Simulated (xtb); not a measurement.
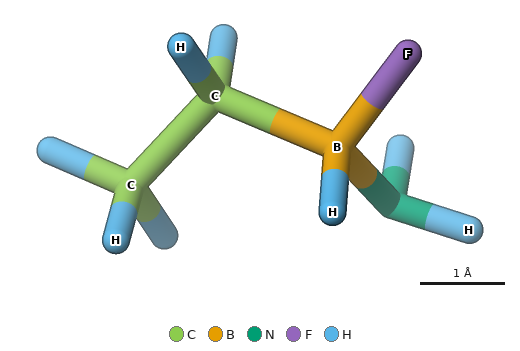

Fig. 1: The input geometry (stick view, seen at a tilt).

## Geometry relaxation, with input and output: C₂H₈BFN (charge −1) (part 1 of 5)

The run: geometry relaxation of C₂H₈BFN, charge −1. Method and program: GFN1-xTB (xtb 6.7.1).

The geometry comes from this level: GFN2-xTB.

**What the program printed**
```
* xtb version 6.7.1
   ID    Z sym.   atoms
    1    6 C      1, 2
    2    5 B      3
    3    7 N      4
    4    9 F      5
    5    1 H      6-13

           -------------------------------------------------
          |                Calculation Setup                |
           -------------------------------------------------

          program call               : xtb start.xyz --gfn 1 -I input.inp --ohess vtight
          coordinate file            : start.xyz
          omp threads                :                     1

           -------------------------------------------------
          |                 G F N 1 - x T B                 |
           -------------------------------------------------

      * Hamiltonian:
        H0-scaling (s, p, d)           1.850000    2.250000    2.000000
        zeta-weighting                 0.000000
      * Dispersion:
        s8                             2.400000
        a1                             0.630000
        a2                             5.000000
        s9                             0.000000
      * Repulsion:
        kExp                           1.500000
        rExp                           1.000000
      * Coulomb:
        alpha                          2.000000
        third order                    atomic
        anisotropic                    false
      * Halogen bond correction:
        rad-scale                      1.300000
        damping                        0.440000

          ...................................................
          :                      SETUP                      :
          :.................................................:
          :  # basis functions                  36          :
          :  # atomic orbitals                  36          :
          :  # shells                           26          :
          :  # electrons                        32          :
          :  # halogen bonds                     0          :
          :  max. iterations                   250          :
          :  Hamiltonian                  GFN1-xTB          :
          :  restarted?                      false          :
          :  GBSA solvation                  false          :
          :  PC potential                    false          :
          :  electronic temp.          300.0000000     K    :
          :  accuracy                    1.0000000          :
          :  -> integral cutoff          0.2500000E+02      :
          :  -> integral neglect         0.1000000E-07      :
          :  -> SCF convergence          0.1000000E-05 Eh   :
          :  -> wf. convergence          0.2000000E-04 e    :
          :  Broyden damping             0.4000000          :
          :  net charge                         -1          :
          :  unpaired electrons                  0          :
          ...................................................

 iter      E             dE          RMSdq      gap      omega  full diag
   1    -18.7151173 -0.187151E+02  0.781E+00    6.12       0.0  T
   2    -18.7380312 -0.229140E-01  0.470E+00    6.07       1.0  T
   3    -18.7371923  0.838910E-03  0.976E-01    5.98       1.0  T
   4    -18.7431976 -0.600526E-02  0.216E-01    5.99       1.0  T
   5    -18.7433167 -0.119146E-03  0.808E-02    5.99       1.0  T
   6    -18.7433661 -0.493726E-04  0.494E-03    5.99       5.6  T
   7    -18.7433662 -0.138537E-06  0.342E-04    5.99      81.2  T
   8    -18.7433662  0.292236E-09  0.358E-04    5.99      77.4  T
   9    -18.7433662 -0.764409E-09  0.247E-05    5.99    1124.2  T
  10    -18.7433662 -0.650147E-12  0.106E-05    5.99    2626.3  T

   *** convergence criteria satisfied after 10 iterations ***

         #    Occupation            Energy/Eh            Energy/eV
      -------------------------------------------------------------
         1        2.0000           -0.5369146             -14.6102
       ...           ...                  ...                  ...
        10        2.0000           -0.2855708              -7.7708
        11        2.0000           -0.2658371              -7.2338
        12        2.0000           -0.2589405              -7.0461
        13        2.0000           -0.2581478              -7.0246
        14        2.0000           -0.2139174              -5.8210
        15        2.0000           -0.1923592              -5.2344
        16        2.0000           -0.1764261              -4.8008 (HOMO)
        17                          0.0438824               1.1941 (LUMO)
        18                          0.0901875               2.4541
        19                          0.0990917               2.6964
        20                          0.1108440               3.0162
        21                          0.1154907               3.1427
       ...                                ...                  ...
        36                          0.7792603              21.2048
      -------------------------------------------------------------
                  HL-Gap            0.2203085 Eh            5.9949 eV
             Fermi-level           -0.0662718 Eh           -1.8033 eV

 SCC (total)                   0 d,  0 h,  0 min,  0.010 sec
 SCC setup                      ...        0 min,  0.000 sec (  0.864%)
 Dispersion                     ...        0 min,  0.000 sec (  0.431%)
 classical contributions        ...        0 min,  0.000 sec (  0.187%)
 integral evaluation            ...        0 min,  0.002 sec ( 23.810%)
 iterations                     ...        0 min,  0.002 sec ( 24.111%)
 molecular gradient             ...        0 min,  0.005 sec ( 49.163%)
 printout                       ...        0 min,  0.000 sec (  1.359%)

         :::::::::::::::::::::::::::::::::::::::::::::::::::::
         ::                     SUMMARY                     ::
         :::::::::::::::::::::::::::::::::::::::::::::::::::::
         :: total energy             -18.585362750048 Eh    ::
         :: gradient norm              0.016292547132 Eh/a0 ::
         :: HOMO-LUMO gap              5.994900110018 eV    ::
         ::.................................................::
         :: SCC energy               -18.743366228781 Eh    ::
         :: -> electrostatic           0.176789999125 Eh    ::
         :: repulsion energy           0.161722724334 Eh    ::
         :: dispersion energy         -0.003719245601 Eh    ::
         :: halogen bond corr.         0.000000000000 Eh    ::
         :: add. restraining           0.000000000000 Eh    ::
         :: total charge              -1.000000000000 e     ::
         :::::::::::::::::::::::::::::::::::::::::::::::::::::

      -----------------------------------------------------------
     |                   =====================                   |
     |                        A N C O P T                        |
     |                   =====================                   |
     |               Approximate Normal Coordinate               |
     |                Rational Function Optimizer                |
      -----------------------------------------------------------
      -----------------------------------------------------------
     |                   =====================                   |
     |                        A N C O P T                        |
     |                   =====================                   |
     |               Approximate Normal Coordinate               |
     |                Rational Function Optimizer                |
      -----------------------------------------------------------

          ...................................................
          :                      SETUP                      :
          :.................................................:
          :   optimization level         verytight          :
          :   max. optcycles                   260          :
          :   ANC micro-cycles                  20          :
          :   degrees of freedom                33          :
          :.................................................:
          :   RF solver                   davidson          :
          :   write xtbopt.log                true          :
          :   linear?                        false          :
          :   energy convergence         0.1000000E-06 Eh   :
          :   grad. convergence          0.2000000E-03 Eh/α :
          :   maxmium RF displ.          1.0000000          :
          :   Hlow (freq-cutoff)         0.1000000E-01      :
          :   Hmax (freq-cutoff)         5.0000000          :
          :   S6 in model hess.         20.0000000          :
          ...................................................

generating ANC from exact Hessian ...
Using Lindh-Hessian (1995)
 Shifting diagonal of input Hessian by    6.9754463353847787E-003
 Lowest  eigenvalues of input Hessian
    0.000000    0.000000    0.000000    0.000000    0.000000    0.000000
    0.010000    0.012266    0.013385    0.018007    0.022448    0.032416
    0.036628    0.043339    0.047175    0.052230    0.054787    0.055898
 Highest eigenvalues
    1.034345    1.113559    1.138928    1.203219    1.232172    1.274936

........................................................................
.............................. CYCLE    1 ..............................
........................................................................

 iter      E             dE          RMSdq      gap      omega  full diag
   1    -18.7433662 -0.187434E+02  0.126E-06    5.99       0.0  T
   2    -18.7433662 -0.355271E-14  0.196E-07    5.99  100000.0  T
   3    -18.7433662 -0.355271E-13  0.688E-08    5.99  100000.0  T
     SCC iter.                  ...        0 min,  0.001 sec
     gradient                   ...        0 min,  0.005 sec
 * total energy  :   -18.5853628 Eh     change       -0.8668621E-12 Eh
   gradient norm :     0.0162925 Eh/α   predicted     0.0000000E+00 (-100.00%)
   displ. norm   :     0.1144103 α      lambda       -0.9774809E-03
   maximum displ.:     0.0518552 α      in ANC's #8, #2, #16, ...

........................................................................
.............................. CYCLE    2 ..............................
........................................................................

 iter      E             dE          RMSdq      gap      omega  full diag
   1    -18.7413132 -0.187413E+02  0.304E-02    5.95       0.0  T
   2    -18.7413157 -0.243434E-05  0.157E-02    5.96       1.8  T
   3    -18.7413159 -0.236240E-06  0.400E-03    5.96       6.9  T
   4    -18.7413159 -0.142001E-07  0.596E-04    5.97      46.5  T
   5    -18.7413159 -0.176749E-08  0.721E-05    5.97     384.9  T
   6    -18.7413159 -0.193658E-10  0.128E-05    5.97    2174.1  T
     SCC iter.                  ...        0 min,  0.001 sec
     gradient                   ...        0 min,  0.005 sec
 * total energy  :   -18.5858055 Eh     change       -0.4427248E-03 Eh
   gradient norm :     0.0068757 Eh/α   predicted    -0.4951363E-03 (  11.84%)
   displ. norm   :     0.0614348 α      lambda       -0.1633950E-03
   maximum displ.:     0.0315502 α      in ANC's #4, #1, #7, ...

........................................................................
.............................. CYCLE    3 ..............................
........................................................................

 iter      E             dE          RMSdq      gap      omega  full diag
   1    -18.7411167 -0.187411E+02  0.888E-03    5.96       0.0  T
   2    -18.7411174 -0.696499E-06  0.456E-03    5.96       6.1  T
   3    -18.7411174 -0.716395E-07  0.184E-03    5.96      15.0  T
   4    -18.7411174 -0.521897E-09  0.374E-04    5.96      74.2  T
   5    -18.7411174 -0.524924E-09  0.627E-05    5.96     442.1  T
   6    -18.7411174 -0.144844E-10  0.542E-06    5.96    5119.8  T
     SCC iter.                  ...        0 min,  0.001 sec
     gradient                   ...        0 min,  0.005 sec
 * total energy  :   -18.5859090 Eh     change       -0.1035434E-03 Eh
   gradient norm :     0.0033731 Eh/α   predicted    -0.8200644E-04 ( -20.80%)
   displ. norm   :     0.0693150 α      lambda       -0.6450250E-04
   maximum displ.:     0.0465056 α      in ANC's #1, #4, #2, ...

........................................................................
.............................. CYCLE    4 ..............................
........................................................................

 iter      E             dE          RMSdq      gap      omega  full diag
   1    -18.7413605 -0.187414E+02  0.868E-03    5.97       0.0  T
   2    -18.7413615 -0.999788E-06  0.358E-03    5.97       7.7  T
   3    -18.7413616 -0.100696E-06  0.157E-03    5.97      17.7  T
   4    -18.7413616 -0.244539E-08  0.365E-04    5.97      75.9  T
   5    -18.7413616 -0.109072E-09  0.680E-05    5.97     408.1  T
   6    -18.7413616 -0.104734E-10  0.727E-06    5.97    3814.9  T
     SCC iter.                  ...        0 min,  0.001 sec
     gradient                   ...        0 min,  0.005 sec
 * total energy  :   -18.5859549 Eh     change       -0.4592696E-04 Eh
   gradient norm :     0.0018830 Eh/α   predicted    -0.3240638E-04 ( -29.44%)
   displ. norm   :     0.1344030 α      lambda       -0.4684134E-04
   maximum displ.:     0.0915144 α      in ANC's #1, #4, #2, ...

........................................................................
.............................. CYCLE    5 ..............................
........................................................................

 iter      E             dE          RMSdq      gap      omega  full diag
   1    -18.7417860 -0.187418E+02  0.139E-02    5.99       0.0  T
   2    -18.7417886 -0.255514E-05  0.505E-03    6.00       5.5  T
   3    -18.7417888 -0.241311E-06  0.215E-03    6.00      12.9  T
   4    -18.7417888 -0.569820E-08  0.481E-04    6.00      57.7  T
   5    -18.7417888 -0.129251E-09  0.936E-05    6.00     296.5  T
   6    -18.7417888 -0.195719E-10  0.115E-05    6.00    2406.7  T
     SCC iter.                  ...        0 min,  0.001 sec
     gradient                   ...        0 min,  0.005 sec
 * total energy  :   -18.5859966 Eh     change       -0.4167993E-04 Eh
   gradient norm :     0.0028436 Eh/α   predicted    -0.2360866E-04 ( -43.36%)
   displ. norm   :     0.0525686 α      lambda       -0.2428741E-04
   maximum displ.:     0.0379389 α      in ANC's #1, #4, #2, ...

........................................................................
.............................. CYCLE    6 ..............................
........................................................................
```

The xtb run behind this (13 atoms in its input) took 0.9 s of wall time on one thread of Intel Xeon Platinum 8488C (Sapphire Rapids). The command was `xtb start.xyz --gfn 1 -I input.inp --ohess vtight | tee run.log`. The host was shared with other jobs.
